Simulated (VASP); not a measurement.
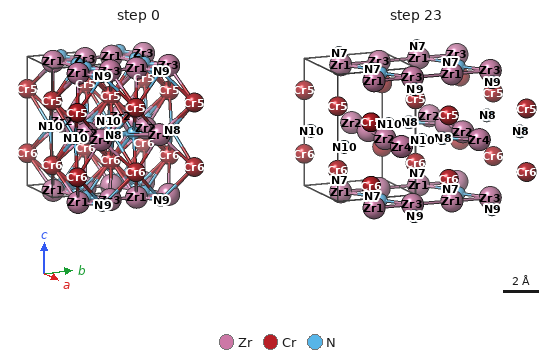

The structure of a crystal of Zr2CrN2 (a generated structure, set up in P4_2/mmc) before (left) and after (right) a relaxation, at one scale.

A ball-and-stick model of the cell of the calculation, repeated 2 × 2 × 1 with one cell outlined, seen slightly off an axis.

The run lets cell and atoms move.

The calculation used Kohn-Sham DFT of a periodic cell, PBE, VASP PAW PBE potentials, recommended (VASP 6.6.1).

Input
```
PREC     = Normal         # precision mode
ENCUT    = 520            # plane-wave cutoff, eV
EDIFF    = 1E-4           # SCF threshold, eV
ISMEAR   = 0              # smearing method
SIGMA    = 0.15           # smearing width, eV
LREAL    = Auto         
LASPH    = T              # aspherical terms in the spheres
NELM     = 60             # most SCF steps
ALGO     = Fast           # electronic algorithm
ISIF     = 3              # what is computed and relaxed
LWAVE    = F              # write WAVECAR
LCHARG   = F              # write CHGCAR
ISPIN    = 2              # spin polarisation
MAGMOM   = 0 0 0 0 3 3 0 0 0 0 # initial moments
LORBIT   = 11             # projections on sites
LMAXMIX  = 4              # l up to which the mixer works
GGA      = PE             # functional
IBRION   = 2              # ionic algorithm
NSW      = 24             # ionic steps
EDIFFG   = -0.08          # ionic threshold
KPAR     = 2
```

Run as
```bash
cat potpaw_PBE.64/Zr_sv/POTCAR potpaw_PBE.64/Cr_pv/POTCAR potpaw_PBE.64/N/POTCAR > POTCAR
mpirun -np 2 vasp_std > vasp.out
```

**Describe what moved and what it gained.**

The relaxation stopped without meeting its thresholds, so the last structure isn't shown to be converged. The largest moves relative to the cell, 1.51 Å, are those of N7, N8, N9 and N10. N8 goes along +b. Largest moves by element: N 1.51 Å, Zr 0.14 Å. Cr stays in place. Cell: a = b 3.723 → 4.956 Å (+33.1 %), c 7.718 → 7.603 Å (−1.5 %). Volume +74.6 %. Among the contacts that change: Zr1–N7 1.588 → 3.358 Å, Zr1–Zr3 1.683 → 2.510 Å, Zr1–Cr5 2.810 → 3.366 Å, Zr1–N7 (another image) 2.705 → 2.200 Å. Near contacts open, among them: Zr1–N7 (1.59 → 3.36 Å), Zr1–N9 (1.59 → 3.36 Å), Zr2–N10 (1.59 → 3.36 Å), Zr2–N8 (1.59 → 3.36 Å). Bond angles that change, for instance: N7–Zr1–N9 135.7° → 112.5°, Zr3–Zr1–N7 67.8° → 56.2°, Zr3–Zr1–N7 112.2° → 123.8°. The space group stays P4_2/mmc (No. 131). After 23 geometry steps the energy has fallen by 6805 meV per atom. The largest force component goes from 31 to 0.24 eV/Å. The pressure goes from 295.15 to −4.58 GPa. At step 1 the optimiser overshot: the energy rose above the start, and later steps came back. The volume changes by over a tenth within one run on a fixed set of plane waves, so the end point should be relaxed again from the new cell.

Limits of the set-up: only the magnetic order of this start and cell was tried (total moment 7.8 μB per cell).

Time and hardware: the PBE cell relaxation behind this (10 atoms in its input) lasted 17 min of wall time on 2 MPI ranks of Intel Xeon 6975P-C (Granite Rapids). The host was shared, so the time is rough.
